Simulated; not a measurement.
**Geometry relaxation of CH₅AlBCl**

System: CH₅AlBCl, SMILES [BH2][Al]([CH3])[Cl].
Method: RKS LDA/cc-pVDZ.

It belongs to a series of runs on one base structure; here: end point A relaxed. Figures and captions count atoms from 1; the log counts them from 0 in places.

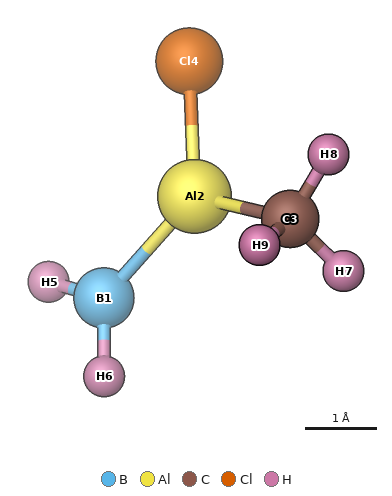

*The starting structure (ball-and-stick view, seen at a tilt; atoms are numbered from 1 in the order of the input). Sticks mark near contacts.*

Input file:
```yaml
crystal:
  periodic: [false, false, false]
  atoms:
    - { symbol: B, position_ang: [-0.71444, 1.78508, -0.74802] }
    - { symbol: Al, position_ang: [-0.15456, -0.22135, -0.59961] }
    - { symbol: C, position_ang: [0.63369, -1.08364, 1.02576] }
    - { symbol: Cl, position_ang: [-0.39841, -1.47056, -2.20127] }
    - { symbol: H, position_ang: [-1.17719, 2.25473, -1.72387] }
    - { symbol: H, position_ang: [-0.59055, 2.54156, 0.14346] }
    - { symbol: H, position_ang: [-0.02795, -1.04694, 1.89842] }
    - { symbol: H, position_ang: [0.85957, -2.14281, 0.85361] }
    - { symbol: H, position_ang: [1.56984, -0.61608, 1.35152] }
basis:
  gaussian: { orbitals: cc-pVDZ }
hamiltonian:
  xc: lda
relax:
  f_tol: 0.015
  max_steps: 40
output:
  orbitals: {}
```

Command:
```bash
dft run input.yaml --threads 1 --pin off --max-ram 2048MiB --backend cpu --events-out ev --progress --plain --runs-dir out
```

The program's output:
```
The last accepted step is kept in [file] (removed where the run ends without a failure and the disk answers)
Engine: dft, x86_64-unknown-linux-gnu
Functional definition: SPW92
  exchange = slater_x
  correlation = pw_c
1141 factors; their error is unknown
mean field evaluation 1: about -20816.5711 eV, gradient 6.1e1 eV
mean field evaluation 2: about -20785.8590 eV, gradient 9.1e1 eV
mean field evaluation 4: about -20826.2741 eV, gradient 7.4e0 eV
mean field evaluation 8: about -20826.4683 eV, gradient 2.4e-1 eV
mean field evaluation 16: about -20826.4078 eV, gradient 9.5e-5 eV
mean field -20826.40782245 eV, -765.3563708288 hartree, gradient 2.3e-5 eV, S^2 0.000000; 0 other end points of the search recorded, 0 dependent functions left out
the calculation of the forces begins
reference -20826.40785995 eV, -765.3563722067 hartree; 23, 23 occupied and 66, 66 virtual orbitals, 1141 factors
relax step   1: F+E_penalty+E_count = -20826.40782245 eV  Δ(F+E_penalty+E_count) = +0.000e0 eV  max|allowed force component| = 2.028e0 eV/Å  Δτ_max = 0.0000 Å  (26 SCF iters, accepted)
these checks for a lower state are left out or cut short: starts, cluster_reference, orbital_swaps, neighbouring_geometries, increment
1141 factors; their error is unknown
mean field -20826.58489610 eV, -765.3628781654 hartree, gradient 6.1e-6 eV, S^2 0.000000; 0 other end points of the search recorded, 0 dependent functions left out
the calculation of the forces begins
reference -20826.58493380 eV, -765.3628795508 hartree; 23, 23 occupied and 66, 66 virtual orbitals, 1141 factors
relax step   2: F+E_penalty+E_count = -20826.58489610 eV  Δ(F+E_penalty+E_count) = -1.771e-1 eV  max|allowed force component| = 3.548e-1 eV/Å  Δτ_max = 0.0632 Å  (28 SCF iters, accepted)
these checks for a lower state are left out or cut short: starts, cluster_reference, orbital_swaps, neighbouring_geometries, increment
1141 factors; their error is unknown
mean field evaluation 32: about -20826.5953 eV, gradient 2.4e-5 eV
mean field -20826.59526459 eV, -765.3632592003 hartree, gradient 2.4e-5 eV, S^2 0.000000; 0 other end points of the search recorded, 0 dependent functions left out
the calculation of the forces begins
reference -20826.59530234 eV, -765.3632605876 hartree; 23, 23 occupied and 66, 66 virtual orbitals, 1141 factors
relax step   3: F+E_penalty+E_count = -20826.59526459 eV  Δ(F+E_penalty+E_count) = -1.037e-2 eV  max|allowed force component| = 4.125e-2 eV/Å  Δτ_max = 0.0231 Å  (27 SCF iters, accepted)
these checks for a lower state are left out or cut short: starts, cluster_reference, orbital_swaps, neighbouring_geometries, increment
1141 factors; their error is unknown
mean field -20826.59577993 eV, -765.3632781387 hartree, gradient 2.3e-5 eV, S^2 0.000000; 0 other end points of the search recorded, 0 dependent functions left out
the calculation of the forces begins
reference -20826.59581770 eV, -765.3632795269 hartree; 23, 23 occupied and 66, 66 virtual orbitals, 1141 factors
relax step   4: F+E_penalty+E_count = -20826.59577993 eV  Δ(F+E_penalty+E_count) = -5.153e-4 eV  max|allowed force component| = 2.124e-2 eV/Å  Δτ_max = 0.0144 Å  (27 SCF iters, accepted)
these checks for a lower state are left out or cut short: starts, cluster_reference, orbital_swaps, neighbouring_geometries, increment
1141 factors; their error is unknown
mean field -20826.59594431 eV, -765.3632841795 hartree, gradient 2.4e-5 eV, S^2 0.000000; 0 other end points of the search recorded, 0 dependent functions left out
the calculation of the forces begins
reference -20826.59598210 eV, -765.3632855684 hartree; 23, 23 occupied and 66, 66 virtual orbitals, 1141 factors
relax step   5: F+E_penalty+E_count = -20826.59594431 eV  Δ(F+E_penalty+E_count) = -1.644e-4 eV  max|allowed force component| = 3.125e-2 eV/Å  Δτ_max = 0.0189 Å  (27 SCF iters, accepted)
these checks for a lower state are left out or cut short: starts, cluster_reference, orbital_swaps, neighbouring_geometries, increment
1141 factors; their error is unknown
mean field -20826.59614476 eV, -765.3632915461 hartree, gradient 1.6e-5 eV, S^2 0.000000; 0 other end points of the search recorded, 0 dependent functions left out
the calculation of the forces begins
reference -20826.59618255 eV, -765.3632929349 hartree; 23, 23 occupied and 66, 66 virtual orbitals, 1141 factors
relax step   6: F+E_penalty+E_count = -20826.59614476 eV  Δ(F+E_penalty+E_count) = -2.005e-4 eV  max|allowed force component| = 1.888e-2 eV/Å  Δτ_max = 0.0084 Å  (21 SCF iters, accepted)
these checks for a lower state are left out or cut short: starts, cluster_reference, orbital_swaps, neighbouring_geometries, increment
1141 factors; their error is unknown
mean field -20826.59616307 eV, -765.3632922188 hartree, gradient 1.2e-5 eV, S^2 0.000000; 0 other end points of the search recorded, 0 dependent functions left out
the calculation of the forces begins
reference -20826.59620085 eV, -765.3632936074 hartree; 23, 23 occupied and 66, 66 virtual orbitals, 1141 factors
relax step   7: F+E_penalty+E_count = -20826.59616307 eV  Δ(F+E_penalty+E_count) = -1.830e-5 eV  max|allowed force component| = 9.056e-3 eV/Å  Δτ_max = 0.0071 Å  (21 SCF iters, accepted)
1141 factors; their error is unknown
mean field evaluation 64: about -20826.4453 eV, gradient 7.7e0 eV
```

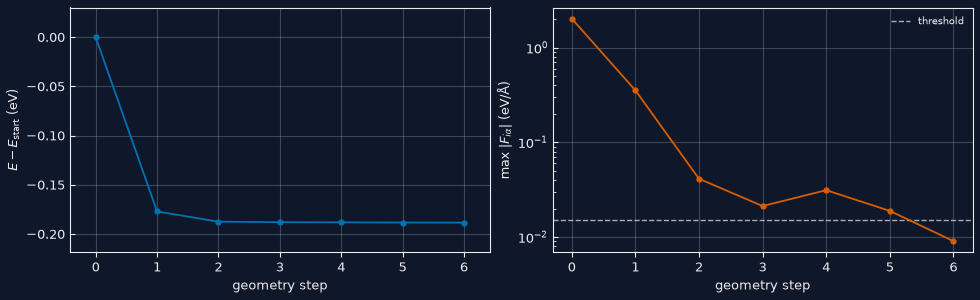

*Progress of the relaxation, step by step (the first geometry is step 0 here and step 1 in the log).*

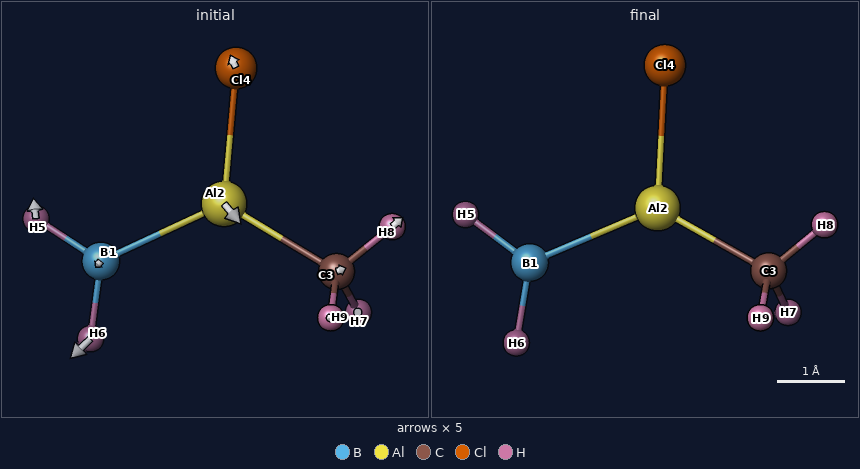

*Before (left) and after (right) the relaxation, at one scale (ball-and-stick view, seen at a tilt). The white arrows give the displacements, magnified 5 times.*

Over 6 geometry steps the energy falls by 0.188 eV. The largest force component goes from 2 to 0.0091 eV/Å. The largest move after the best rigid fit is that of H6, 0.090 Å. By element the largest moves are H 0.090 Å, Al 0.084 Å, Cl 0.045 Å, C 0.034 Å, B 0.028 Å. Among the contacts that change: Al2–Cl4 2.046 → 2.145 Å, Al2–C3 2.002 → 1.944 Å, B1–Al2 2.088 → 2.139 Å, B1–H5 1.178 → 1.221 Å. Among the angles that change: B1–Al2–Cl4 119.9° → 115.9°, B1–Al2–C3 125.3° → 128.6°, Al2–C3–H7 113.2° → 110.5°. (Atoms are counted from 1 in the order of the input.)

```
mean field -20826.59616307 eV, -765.3632922188 hartree, gradient 1.4e-5 eV, S^2 0.000000; 1 other end points of the search recorded, 0 dependent functions left out
the calculation of the forces begins
reference -20826.59620085 eV, -765.3632936074 hartree; 23, 23 occupied and 66, 66 virtual orbitals, 1141 factors
Total energy: -20826.59620085 eV, -765.3632936074 hartree
Atom 0 at    -0.717064     1.811396    -0.738276 Å, force    -0.000838     0.008103     0.007050 eV/Å
Atom 1 at    -0.119568    -0.231492    -0.523476 Å, force    -0.008763    -0.005001    -0.009056 eV/Å
Atom 2 at     0.643887    -1.115572     1.030998 Å, force     0.006365     0.001079     0.007755 eV/Å
Atom 3 at    -0.407094    -1.477045    -2.245485 Å, force     0.004209     0.004865     0.006872 eV/Å
Atom 4 at    -1.202241     2.226576    -1.778645 Å, force    -0.001496    -0.001711    -0.004885 eV/Å
Atom 5 at    -0.598290     2.628648     0.163973 Å, force     0.003243    -0.005673    -0.003280 eV/Å
Atom 6 at    -0.049510    -1.043758     1.900172 Å, force    -0.003786    -0.000085     0.001651 eV/Å
Atom 7 at     0.863633    -2.187995     0.845838 Å, force    -0.000414     0.000164    -0.005072 eV/Å
Atom 8 at     1.586246    -0.610769     1.344901 Å, force     0.001481    -0.001740    -0.001034 eV/Å
Dipole moment:     0.081194     0.211761     0.383027 e Å
```

Trajectory as extended XYZ (Å, eV, eV/Å), 7 frames, from step=1 to step=7:
```
9
Properties=species:S:1:pos:R:3:forces:R:3 step=1 energy=-20826.40782
B    -0.7144    1.7851   -0.7480    0.1031  -0.5538  -0.1080
Al   -0.1546   -0.2213   -0.5996    0.6564   0.2055   2.0281
C     0.6337   -1.0836    1.0258   -0.3571   0.2168  -0.9008
Cl   -0.3984   -1.4706   -2.2013   -0.2123  -0.9700  -1.3093
H    -1.1772    2.2547   -1.7239   -0.4248   0.3740  -0.9331
H    -0.5906    2.5416    0.1435    0.1547   0.6937   0.9354
H    -0.0279   -1.0469    1.8984   -0.4851   0.1377   0.4109
H     0.8596   -2.1428    0.8536    0.0686  -0.5033  -0.1940
H     1.5698   -0.6161    1.3515    0.4966   0.3996   0.0708
9
Properties=species:S:1:pos:R:3:forces:R:3 step=2 energy=-20826.58490
B    -0.7169    1.8031   -0.7438    0.0231  -0.1679  -0.0431
Al   -0.1358   -0.2342   -0.5566    0.1736  -0.1856   0.3548
C     0.6396   -1.0983    1.0307   -0.1224   0.0504  -0.3229
Cl   -0.4028   -1.5145   -2.2465   -0.0180  -0.0319  -0.0733
H    -1.1920    2.2676   -1.7534   -0.1045   0.0745  -0.2450
H    -0.5867    2.5741    0.1779    0.0409   0.2065   0.2588
H    -0.0501   -1.0336    1.8980   -0.0989   0.0416   0.0877
H     0.8655   -2.1685    0.8528    0.0087  -0.0815  -0.0371
H     1.5793   -0.5957    1.3408    0.0975   0.0938   0.0202
9
Properties=species:S:1:pos:R:3:forces:R:3 step=3 energy=-20826.59526
B    -0.7188    1.8069   -0.7419    0.0175  -0.0090   0.0194
Al   -0.1265   -0.2387   -0.5360    0.0057  -0.0070   0.0247
C     0.6409   -1.1064    1.0280   -0.0120  -0.0013  -0.0412
Cl   -0.4021   -1.5069   -2.2404   -0.0066  -0.0031  -0.0235
H    -1.1959    2.2570   -1.7710   -0.0020  -0.0104  -0.0037
H    -0.5884    2.5939    0.1851   -0.0109   0.0214  -0.0083
H    -0.0557   -1.0325    1.8943    0.0099   0.0010   0.0104
H     0.8653   -2.1790    0.8467   -0.0007   0.0115   0.0067
H     1.5813   -0.5942    1.3352   -0.0008  -0.0032   0.0155
9
Properties=species:S:1:pos:R:3:forces:R:3 step=4 energy=-20826.59578
B    -0.7150    1.8077   -0.7385   -0.0131   0.0051   0.0134
Al   -0.1257   -0.2394   -0.5334    0.0064   0.0134   0.0024
C     0.6414   -1.1081    1.0280   -0.0015  -0.0118  -0.0069
Cl   -0.4052   -1.4997   -2.2452   -0.0026   0.0098   0.0026
H    -1.1953    2.2452   -1.7723    0.0071  -0.0056   0.0012
H    -0.5938    2.6065    0.1810    0.0007  -0.0078  -0.0212
H    -0.0534   -1.0343    1.8961    0.0048  -0.0019  -0.0003
H     0.8651   -2.1805    0.8466    0.0017   0.0019   0.0079
H     1.5820   -0.5974    1.3378   -0.0036  -0.0030   0.0009
9
Properties=species:S:1:pos:R:3:forces:R:3 step=5 energy=-20826.59594
B    -0.7207    1.8079   -0.7356    0.0313   0.0286  -0.0105
Al   -0.1248   -0.2366   -0.5265   -0.0221   0.0084  -0.0065
C     0.6431   -1.1127    1.0297    0.0115  -0.0069   0.0154
Cl   -0.4106   -1.4844   -2.2475    0.0050   0.0092   0.0141
H    -1.1918    2.2336   -1.7790   -0.0091  -0.0100   0.0116
H    -0.5966    2.6217    0.1702   -0.0134  -0.0218  -0.0112
H    -0.0502   -1.0430    1.8995   -0.0031  -0.0013  -0.0073
H     0.8687   -2.1841    0.8461    0.0010  -0.0036   0.0001
H     1.5828   -0.6024    1.3431   -0.0010  -0.0027  -0.0057
9
Properties=species:S:1:pos:R:3:forces:R:3 step=6 energy=-20826.59614
B    -0.7169    1.8112   -0.7384   -0.0084   0.0130   0.0027
Al   -0.1230   -0.2326   -0.5228   -0.0009  -0.0018  -0.0112
C     0.6440   -1.1155    1.0305    0.0046   0.0040   0.0189
Cl   -0.4100   -1.4778   -2.2449    0.0016   0.0027   0.0059
H    -1.1960    2.2290   -1.7812    0.0047  -0.0056   0.0052
H    -0.6017    2.6269    0.1660    0.0023  -0.0075  -0.0070
H    -0.0484   -1.0452    1.9008   -0.0024  -0.0020  -0.0031
H     0.8666   -2.1874    0.8458   -0.0020  -0.0018  -0.0068
H     1.5854   -0.6085    1.3442    0.0006  -0.0009  -0.0045
9
Properties=species:S:1:pos:R:3:forces:R:3 step=7 energy=-20826.59616
B    -0.7171    1.8114   -0.7383   -0.0008   0.0081   0.0070
Al   -0.1196   -0.2315   -0.5235   -0.0088  -0.0050  -0.0091
C     0.6439   -1.1156    1.0310    0.0064   0.0011   0.0078
Cl   -0.4071   -1.4770   -2.2455    0.0042   0.0049   0.0069
H    -1.2022    2.2266   -1.7786   -0.0015  -0.0017  -0.0049
H    -0.5983    2.6286    0.1640    0.0032  -0.0057  -0.0033
H    -0.0495   -1.0438    1.9002   -0.0038  -0.0001   0.0017
H     0.8636   -2.1880    0.8458   -0.0004   0.0002  -0.0051
H     1.5862   -0.6108    1.3449    0.0015  -0.0017  -0.0010
```

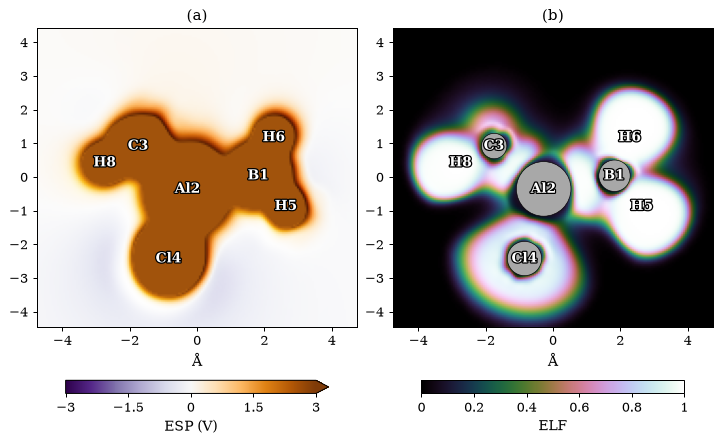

*(a) molecular electrostatic potential; (b) ELF on the plane of atoms Al2, B1 and H5. Grey discs, where drawn, cover atomic cores.*

The plane passes through B, Al, C, Cl and H nuclei. C–Al (1.94 Å): the ELF peaks at about 0.95 between the atoms, which marks a shared but strongly polarised pair. Al–Cl (2.14 Å): the ELF peaks at about 0.85 in the valence shell of Cl, 0.9 Å from its nucleus, and is about 0.80 at the midpoint. B–H (1.22 Å): the ELF climbs to about 1 towards the hydrogen; a covalent bond by its length.

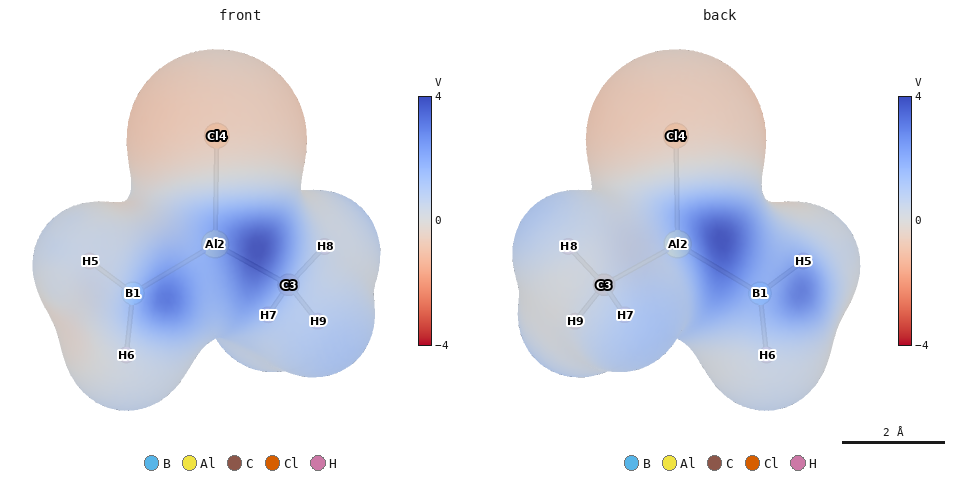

*The electrostatic potential painted on the density surface at 0.004 e/bohr³, seen at a tilt and from behind; red is negative and blue positive.*

Summary:

| quantity | value |
| --- | --- |
| outcome | converged |
| total energy | −20826.5962 eV |
| mean-field energy | −20826.5962 eV |
| largest force (length of the vector) at the end | 0.014 eV/Å |
| hardware | 1 thread of Intel Xeon (Granite Rapids), 128 GiB of memory available, shared host |
| wall time | 13 s |
| peak memory | 0.16 GiB |
